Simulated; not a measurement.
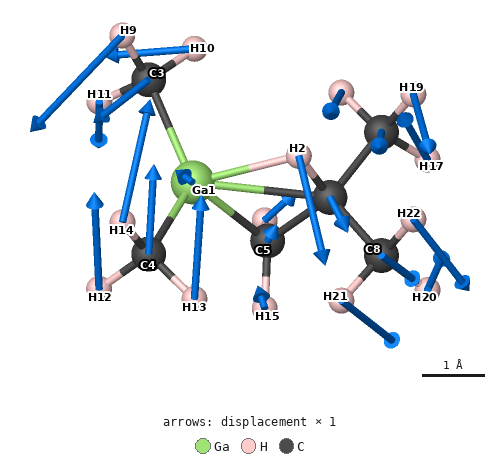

A relaxation of C$_{6}$H$_{15}$Ga (started from a transition state, displaced along its imaginary mode). The starting structure is drawn; blue arrows show the displacements, at their true length. The two geometries are superimposed by the best rigid fit.

Style: ball-and-stick. Shown from a free direction.

These are results of RKS PBE0-D4/def2-TZVP, not measurements. Settings: force threshold 0.005 eV/Å; at most 200 steps.

Q: Which element moves most?

A: Hydrogen: up to 2.60 Å, against 1.51 Å for carbon.

Q: What did the optimiser do to the structure, and how much energy did it gain?

A: After 69 accepted moves (73 points after the start) the energy has fallen by 17.7 kcal/mol. The largest force component goes from 1.7 to 0.0039 eV/Å. The line search rejected the trial steps at points 19, 21, 41, 51 of the run, counted from 0. The forces were under the threshold at step 9 (counted from 0), but the run went on from there. An H atom moves most after the best rigid fit: 2.60 Å. Largest moves by element: H 2.60 Å, C 1.51 Å, Ga 0.45 Å. Among the contacts that change: Ga–H 1.849 → 3.108 Å, C–Ga 2.253 → 2.985 Å, C–H 1.191 → 1.098 Å, C–Ga 1.942 → 1.983 Å. Bonds break: Ga–H (1.85 → 3.11 Å). Bond angles that change, for instance: Ga–C–C 80.4° → 115.9°, C–Ga–C 131.1° → 118.9°, Ga–C–H 103.7° → 112.4°. Among other motions, torsion angles change about C–C by about 55°, C–Ga by about 30°. The run took about 400 s of wall time on a shared GPU.

Hardware used: one NVIDIA H100 GPU, with 4 threads (processor not recorded). The GPU was shared with other jobs. The program was a development build.
